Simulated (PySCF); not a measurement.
# C3H3Cl2FGe: core binding energies at several levels of theory, part 2 of 4

PySCF 2.14.0. Atoms count from 0.

### Step 4. X-ray photoelectron lines: PBE0, X2C

Job settings and geometry (Å):

```
{"job": {"kind": "xps", "xc": "PBE0"}, "charge": 0, "multiplicity": 1}
F      2.701566    -0.953881    -0.850855
C      2.219706    -0.045570     0.008041
Cl     2.805530    -0.462427     1.639511
Cl     2.852409     1.552186    -0.465779
C      0.766538    -0.030149    -0.009715
C     -0.448861    -0.025945    -0.035112
Ge    -2.355759    -0.016492    -0.070098
H     -2.853127     0.292582     1.347145
H     -2.827730    -1.402535    -0.525661
H     -2.809593     1.065686    -1.057252
```

With the program's defaults for keys left out, this is: delta-SCF UKS PBE0, pcX-2 on the ionised atom, pcseg-1 elsewhere, spin-free X2C.

The log of the run:

```text
ground state, core basis on atom 0 (F), 165 functions
  cycle   1  E = -3231.96639724  |g| = 7.73e-01
  cycle   2  E = -3231.72102087  |g| = 1.37e+00
  cycle   3  E = -3232.08257007  |g| = 2.11e-01
  cycle   4  E = -3232.09221725  |g| = 8.97e-02
  cycle   5  E = -3232.09411282  |g| = 1.97e-02
  cycle   6  E = -3232.09421093  |g| = 3.37e-03
  cycle   7  E = -3232.09421445  |g| = 8.63e-04
  cycle   8  E = -3232.09421308  |g| = 2.84e-04
  E(ground) = -3232.09712332 Eh
hole in F 1s of atom 0
  cycle   1  E = -3205.71860146  |g| = 2.60e+00
  cycle   2  E = -3205.34711766  |g| = 2.27e+00
  cycle   3  E = -3206.33931246  |g| = 7.76e-01
  cycle   4  E = -3206.45677275  |g| = 6.06e-01
  cycle   5  E = -3206.62958771  |g| = 1.30e-01
  cycle   6  E = -3206.63715084  |g| = 4.66e-02
  cycle   7  E = -3206.63820568  |g| = 7.78e-03
  cycle   8  E = -3206.63824412  |g| = 1.89e-03
  cycle   9  E = -3206.63824620  |g| = 5.71e-04
  cycle  10  E = -3206.63824510  |g| = 1.77e-04
  E(ion) = -3206.64106145 Eh   <S^2> = 0.7561   hole on atom = 1.000   binding energy = 692.695 eV
ground state, core basis on atom 1 (C), 165 functions
  cycle   1  E = -3232.05216965  |g| = 1.08e-01
  cycle   2  E = -3232.04987527  |g| = 1.46e-01
  cycle   3  E = -3232.05337206  |g| = 2.72e-02
  cycle   4  E = -3232.05337312  |g| = 2.68e-02
  cycle   5  E = -3232.05355014  |g| = 6.42e-04
  cycle   6  E = -3232.05355085  |g| = 1.65e-04
  E(ground) = -3232.05638080 Eh
hole in C 1s of atom 1
  cycle   1  E = -3220.59062860  |g| = 1.52e+00
  cycle   2  E = -3213.54301275  |g| = 3.52e+00
  cycle   3  E = -3220.82810462  |g| = 7.16e-01
  cycle   4  E = -3220.94962015  |g| = 6.67e-01
  cycle   5  E = -3221.15567204  |g| = 1.29e-01
  cycle   6  E = -3221.16155011  |g| = 7.60e-02
  cycle   7  E = -3221.16384012  |g| = 1.80e-02
  cycle   8  E = -3221.16397301  |g| = 4.67e-03
  cycle   9  E = -3221.16399182  |g| = 1.81e-03
  cycle  10  E = -3221.16399740  |g| = 8.81e-04
  cycle  11  E = -3221.16399952  |g| = 3.44e-04
  E(ion) = -3221.16679722 Eh   <S^2> = 0.7737   hole on atom = 1.000   binding energy = 296.321 eV
ground state, core basis on atom 2 (Cl), 176 functions
  cycle   1  E = -3232.22922817  |g| = 3.25e-01
  cycle   2  E = -3232.22924199  |g| = 4.50e-02
  cycle   3  E = -3232.22882084  |g| = 5.68e-02
  cycle   4  E = -3232.22942106  |g| = 1.95e-02
  cycle   5  E = -3232.22950496  |g| = 4.79e-03
  cycle   6  E = -3232.22951295  |g| = 6.58e-04
  cycle   7  E = -3232.22951358  |g| = 9.04e-05
  E(ground) = -3232.23228409 Eh
hole in Cl 1s of atom 2
  cycle   1  E = -3127.11543797  |g| = 5.51e+00
  cycle   2  E = -3126.96237296  |g| = 2.28e+00
  cycle   3  E = -3127.37221049  |g| = 1.34e+00
  cycle   4  E = -3128.18579720  |g| = 6.12e-01
  cycle   5  E = -3128.32872354  |g| = 2.89e-01
  cycle   6  E = -3128.36814133  |g| = 7.21e-02
  cycle   7  E = -3128.37074000  |g| = 1.85e-02
  cycle   8  E = -3128.37086720  |g| = 5.82e-03
  cycle   9  E = -3128.37088462  |g| = 1.97e-03
  cycle  10  E = -3128.37088464  |g| = 5.96e-04
  cycle  11  E = -3128.37088594  |g| = 1.93e-04
  E(ion) = -3128.37363833 Eh   <S^2> = 0.7515   hole on atom = 1.000   binding energy = 2826.138 eV
hole in Cl 2p of atom 2
  cycle   1  E = -3224.16481894  |g| = 1.65e+00
  cycle   2  E = -3223.73726504  |g| = 1.45e+00
  cycle   3  E = -3224.37600374  |g| = 6.79e-01
  cycle   4  E = -3224.59067373  |g| = 3.01e-01
  cycle   5  E = -3224.62846026  |g| = 1.07e-01
  cycle   6  E = -3224.63335037  |g| = 4.70e-02
  cycle   7  E = -3224.63442756  |g| = 8.20e-03
  cycle   8  E = -3224.63446225  |g| = 3.38e-03
  cycle   9  E = -3224.63446803  |g| = 1.07e-03
  cycle  10  E = -3224.63446927  |g| = 4.68e-04
  E(ion) = -3224.63720383 Eh   <S^2> = 0.7542   hole on atom = 1.001   binding energy = 206.673 eV
  2p3/2 = 205.953 eV   2p1/2 = 207.607 eV
ground state, core basis on atom 4 (C), 165 functions
  cycle   1  E = -3232.04838739  |g| = 6.24e-02
  cycle   2  E = -3232.04814529  |g| = 4.10e-02
  cycle   3  E = -3232.04807997  |g| = 4.46e-02
  cycle   4  E = -3232.04854451  |g| = 9.01e-03
  cycle   5  E = -3232.04857163  |g| = 6.21e-04
  cycle   6  E = -3232.04857239  |g| = 1.51e-04
  E(ground) = -3232.05153648 Eh
hole in C 1s of atom 4
  cycle   1  E = -3220.78813680  |g| = 1.53e+00
  cycle   2  E = -3219.59653364  |g| = 2.07e+00
  cycle   3  E = -3221.24131894  |g| = 5.03e-01
  cycle   4  E = -3221.31293466  |g| = 3.38e-01
  cycle   5  E = -3221.36192456  |g| = 7.18e-02
  cycle   6  E = -3221.36507455  |g| = 2.18e-02
  cycle   7  E = -3221.36534815  |g| = 8.02e-03
  cycle   8  E = -3221.36546448  |g| = 4.41e-03
  cycle   9  E = -3221.36554575  |g| = 2.57e-03
  cycle  10  E = -3221.36556678  |g| = 1.13e-03
  cycle  11  E = -3221.36556829  |g| = 3.23e-04
  E(ion) = -3221.36846995 Eh   <S^2> = 0.7999   hole on atom = 1.000   binding energy = 290.701 eV
ground state, core basis on atom 5 (C), 165 functions
  cycle   1  E = -3232.04804742  |g| = 6.54e-02
  cycle   2  E = -3232.04690203  |g| = 7.49e-02
  cycle   3  E = -3232.04783344  |g| = 4.31e-02
  cycle   4  E = -3232.04828987  |g| = 3.14e-03
  cycle   5  E = -3232.04829284  |g| = 3.44e-04
  E(ground) = -3232.05106650 Eh
hole in C 1s of atom 5
  cycle   1  E = -3220.79051293  |g| = 1.52e+00
  cycle   2  E = -3219.44225999  |g| = 2.10e+00
  cycle   3  E = -3221.25422968  |g| = 4.70e-01
  cycle   4  E = -3221.34524963  |g| = 2.53e-01
  cycle   5  E = -3221.37090396  |g| = 1.02e-01
  cycle   6  E = -3221.37605385  |g| = 2.85e-02
  cycle   7  E = -3221.37647929  |g| = 1.04e-02
  cycle   8  E = -3221.37662709  |g| = 5.55e-03
  cycle   9  E = -3221.37673541  |g| = 3.63e-03
  cycle  10  E = -3221.37678058  |g| = 2.30e-03
  cycle  11  E = -3221.37678593  |g| = 5.49e-04
  cycle  12  E = -3221.37678587  |g| = 9.51e-05
  E(ion) = -3221.37960102 Eh   <S^2> = 0.8084   hole on atom = 1.000   binding energy = 290.385 eV
```

Wall time 93 s (1 thread of Arm Neoverse V1, shared host); peak memory 0.68 GiB.

Binding energies by hole, beside the orbital energy of the ground state; the difference holds orbital relaxation and, for a density functional, its self-interaction error:

```tsv
hole	stands for	environment	ΔSCF (eV; 2p as the shell's mean)	−ε (eV)	⟨S²⟩
F1s on F0	F0	fluorine on an sp3 carbon	692.69	675.9	0.756
C1s on C1	C1	propargylic fully substituted sp3 carbon bonded to 2 Cl and F	296.32	285.0	0.774
Cl1s on Cl2	Cl2, Cl3	chlorine bonded to C	2826.14	2777.8	0.751
Cl2p on Cl2	Cl2, Cl3	chlorine bonded to C	206.50	198.2	0.754
C1s on C4	C4	alkyne carbon	290.70	279.4	0.800
C1s on C5	C5	alkyne carbon	290.39	279.4	0.808
```

Each hole run stands for the others of its class of like atoms.

With the spin-orbit splitting: Cl2 2p3/2 205.95, 2p1/2 207.61 eV. The table gives each 2p level as the mean over the whole 2p shell (two parts 2p3/2, one part 2p1/2), which differs a little from the single hole in the log.

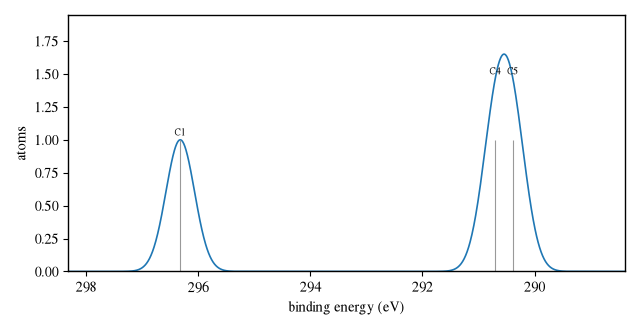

The C1s photoelectron lines, weighted by the number of atoms. Lines are broadened to a width of 0.60 eV (Gaussian).

### Step 5. Core holes by ΔSCF: PBE, X2C

The job, as its differences from that of step 4:

```diff
@@ -1,2 +1,2 @@
-{"job": {"kind": "xps", "xc": "PBE0"}, "charge": 0, "multiplicity": 1}
+{"job": {"kind": "xps", "xc": "PBE"}, "charge": 0, "multiplicity": 1}
 F      2.701566    -0.953881    -0.850855
```

With the program's defaults for keys left out, this is: delta-SCF UKS PBE, pcX-2 on the ionised atom, pcseg-1 elsewhere, spin-free X2C.

The log of the run:

```text
ground state, core basis on atom 0 (F), 165 functions
  cycle   1  E = -3231.87077776  |g| = 7.52e-01
  cycle   2  E = -3231.42252148  |g| = 1.68e+00
  cycle   3  E = -3231.94684722  |g| = 3.85e-01
  cycle   4  E = -3231.98195214  |g| = 1.45e-01
  cycle   5  E = -3231.98686098  |g| = 3.99e-02
  cycle   6  E = -3231.98723915  |g| = 1.06e-02
  cycle   7  E = -3231.98726699  |g| = 2.26e-03
  cycle   8  E = -3231.98727008  |g| = 6.04e-04
  cycle   9  E = -3231.98727002  |g| = 3.24e-04
  E(ground) = -3231.99124273 Eh
hole in F 1s of atom 0
  cycle   1  E = -3205.61963537  |g| = 2.62e+00
  cycle   2  E = -3203.42934213  |g| = 2.94e+00
  cycle   3  E = -3205.25607042  |g| = 1.46e+00
  cycle   4  E = -3206.04466453  |g| = 9.98e-01
  cycle   5  E = -3206.48248793  |g| = 3.52e-01
  cycle   6  E = -3206.51930996  |g| = 2.07e-01
  cycle   7  E = -3206.54315170  |g| = 5.18e-02
  cycle   8  E = -3206.54493147  |g| = 1.19e-02
  cycle   9  E = -3206.54501434  |g| = 4.01e-03
  cycle  10  E = -3206.54502273  |g| = 8.02e-04
  cycle  11  E = -3206.54502298  |g| = 2.25e-04
  E(ion) = -3206.54887109 Eh   <S^2> = 0.7549   hole on atom = 1.000   binding energy = 692.322 eV
ground state, core basis on atom 1 (C), 165 functions
  cycle   1  E = -3231.94432205  |g| = 1.20e-01
  cycle   2  E = -3231.93800723  |g| = 2.10e-01
  cycle   3  E = -3231.94512235  |g| = 5.52e-02
  cycle   4  E = -3231.94492418  |g| = 6.15e-02
  cycle   5  E = -3231.94586903  |g| = 1.57e-03
  cycle   6  E = -3231.94586546  |g| = 4.44e-04
  E(ground) = -3231.94975588 Eh
hole in C 1s of atom 1
  cycle   1  E = -3220.50910899  |g| = 1.54e+00
  cycle   2  E = -3210.17420869  |g| = 4.32e+00
  cycle   3  E = -3220.48361991  |g| = 9.92e-01
  cycle   4  E = -3220.51659380  |g| = 1.02e+00
  cycle   5  E = -3221.04872912  |g| = 2.29e-01
  cycle   6  E = -3221.07926557  |g| = 1.03e-01
  cycle   7  E = -3221.08231806  |g| = 5.52e-02
  cycle   8  E = -3221.08382017  |g| = 1.30e-02
  cycle   9  E = -3221.08389603  |g| = 3.57e-03
  cycle  10  E = -3221.08390146  |g| = 9.36e-04
  cycle  11  E = -3221.08390176  |g| = 5.24e-04
  cycle  12  E = -3221.08390113  |g| = 1.82e-04
  E(ion) = -3221.08775566 Eh   <S^2> = 0.7664   hole on atom = 1.000   binding energy = 295.570 eV
ground state, core basis on atom 2 (Cl), 176 functions
  cycle   1  E = -3232.12459776  |g| = 4.14e-01
  cycle   2  E = -3232.12429048  |g| = 7.33e-02
  cycle   3  E = -3232.12173351  |g| = 1.25e-01
  cycle   4  E = -3232.12441600  |g| = 4.97e-02
  cycle   5  E = -3232.12497523  |g| = 1.57e-02
  cycle   6  E = -3232.12503193  |g| = 2.37e-03
  cycle   7  E = -3232.12503473  |g| = 4.52e-04
  E(ground) = -3232.12884788 Eh
hole in Cl 1s of atom 2
  cycle   1  E = -3127.05973370  |g| = 5.56e+00
  cycle   2  E = -3125.79777314  |g| = 2.74e+00
  cycle   3  E = -3109.13590424  |g| = 3.49e+00
  cycle   4  E = -3127.82519092  |g| = 8.12e-01
  cycle   5  E = -3127.78985570  |g| = 9.81e-01
  cycle   6  E = -3128.28070399  |g| = 2.75e-01
  cycle   7  E = -3128.32015757  |g| = 9.18e-02
  cycle   8  E = -3128.32495491  |g| = 4.95e-02
  cycle   9  E = -3128.32584679  |g| = 2.88e-02
  cycle  10  E = -3128.32623502  |g| = 7.07e-03
  cycle  11  E = -3128.32625622  |g| = 2.95e-03
  cycle  12  E = -3128.32625963  |g| = 5.76e-04
  cycle  13  E = -3128.32626097  |g| = 2.06e-04
  E(ion) = -3128.33005233 Eh   <S^2> = 0.7511   hole on atom = 1.000   binding energy = 2824.509 eV
hole in Cl 2p of atom 2
  cycle   1  E = -3224.07587847  |g| = 1.67e+00
  cycle   2  E = -3222.41152970  |g| = 1.91e+00
  cycle   3  E = -3223.72521506  |g| = 1.15e+00
  cycle   4  E = -3224.40291665  |g| = 5.37e-01
  cycle   5  E = -3224.52684231  |g| = 2.06e-01
  cycle   6  E = -3224.53601128  |g| = 1.57e-01
  cycle   7  E = -3224.55017641  |g| = 3.06e-02
  cycle   8  E = -3224.55072298  |g| = 9.01e-03
  cycle   9  E = -3224.55076320  |g| = 3.26e-03
  cycle  10  E = -3224.55076811  |g| = 1.36e-03
  cycle  11  E = -3224.55077041  |g| = 3.01e-04
  E(ion) = -3224.55453972 Eh   <S^2> = 0.7525   hole on atom = 1.001   binding energy = 206.107 eV
  2p3/2 = 205.344 eV   2p1/2 = 207.018 eV
ground state, core basis on atom 4 (C), 165 functions
  cycle   1  E = -3231.94174651  |g| = 7.68e-02
  cycle   2  E = -3231.94045588  |g| = 7.76e-02
  cycle   3  E = -3231.93981493  |g| = 9.25e-02
  cycle   4  E = -3231.94185565  |g| = 2.04e-02
  cycle   5  E = -3231.94197456  |g| = 1.56e-03
  cycle   6  E = -3231.94197653  |g| = 4.36e-04
  E(ground) = -3231.94602241 Eh
hole in C 1s of atom 4
  cycle   1  E = -3220.69837160  |g| = 1.54e+00
  cycle   2  E = -3216.97589916  |g| = 2.98e+00
  cycle   3  E = -3221.02885929  |g| = 6.05e-01
  cycle   4  E = -3220.79345888  |g| = 9.45e-01
  cycle   5  E = -3221.24202244  |g| = 2.50e-01
  cycle   6  E = -3221.27083826  |g| = 1.20e-01
  cycle   7  E = -3221.27674340  |g| = 3.68e-02
  cycle   8  E = -3221.27750321  |g| = 7.20e-03
  cycle   9  E = -3221.27752880  |g| = 4.26e-03
  cycle  10  E = -3221.27754022  |g| = 1.49e-03
  cycle  11  E = -3221.27754178  |g| = 6.94e-04
  cycle  12  E = -3221.27754317  |g| = 1.52e-04
  E(ion) = -3221.28151511 Eh   <S^2> = 0.7793   hole on atom = 1.000   binding energy = 290.196 eV
ground state, core basis on atom 5 (C), 165 functions
  cycle   1  E = -3231.94122482  |g| = 8.13e-02
  cycle   2  E = -3231.93687581  |g| = 1.36e-01
  cycle   3  E = -3231.94018422  |g| = 7.44e-02
  cycle   4  E = -3231.94157872  |g| = 8.36e-03
  cycle   5  E = -3231.94159242  |g| = 1.15e-03
  cycle   6  E = -3231.94159104  |g| = 3.68e-04
  E(ground) = -3231.94536352 Eh
hole in C 1s of atom 5
  cycle   1  E = -3220.70063647  |g| = 1.53e+00
  cycle   2  E = -3215.76671907  |g| = 2.98e+00
  cycle   3  E = -3220.81626211  |g| = 8.56e-01
  cycle   4  E = -3220.84733308  |g| = 9.71e-01
  cycle   5  E = -3221.23132263  |g| = 3.30e-01
  cycle   6  E = -3221.28559111  |g| = 9.08e-02
  cycle   7  E = -3221.28836132  |g| = 4.28e-02
  cycle   8  E = -3221.28903400  |g| = 8.86e-03
  cycle   9  E = -3221.28907945  |g| = 2.64e-03
  cycle  10  E = -3221.28908525  |g| = 1.89e-03
  cycle  11  E = -3221.28908951  |g| = 8.06e-04
  cycle  12  E = -3221.28908607  |g| = 2.58e-04
  E(ion) = -3221.29292850 Eh   <S^2> = 0.7836   hole on atom = 1.000   binding energy = 289.868 eV
```

It took 32 s on 1 thread of Arm Neoverse V1, shared host; peak memory 0.57 GiB.

Binding energies by hole, beside the orbital energy of the ground state; the difference holds orbital relaxation and, for a density functional, its self-interaction error:

```tsv
hole	stands for	environment	ΔSCF (eV; 2p as the shell's mean)	−ε (eV)	⟨S²⟩
F1s on F0	F0	fluorine on an sp3 carbon	692.32	661.9	0.755
C1s on C1	C1	propargylic fully substituted sp3 carbon bonded to 2 Cl and F	295.57	275.4	0.766
Cl1s on Cl2	Cl2, Cl3	chlorine bonded to C	2824.51	2749.1	0.751
Cl2p on Cl2	Cl2, Cl3	chlorine bonded to C	205.90	190.8	0.752
C1s on C4	C4	alkyne carbon	290.20	270.1	0.779
C1s on C5	C5	alkyne carbon	289.87	270.0	0.784
```

Each hole run stands for the others of its class of like atoms.

With the spin-orbit splitting: Cl2 2p3/2 205.34, 2p1/2 207.02 eV. The table gives each 2p level as the mean over the whole 2p shell (two parts 2p3/2, one part 2p1/2), which differs a little from the single hole in the log.

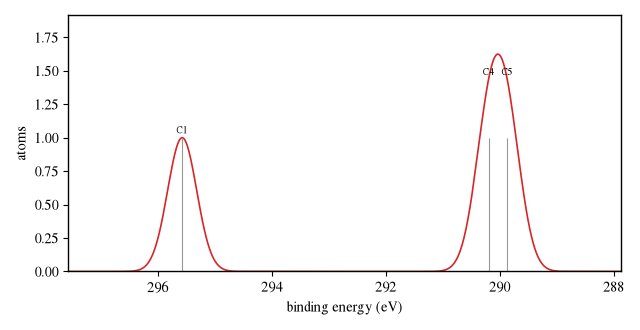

The C1s photoelectron lines, weighted by the number of atoms. Lines are broadened to a width of 0.60 eV (Gaussian).

(Part 2 of 4 ends here.)
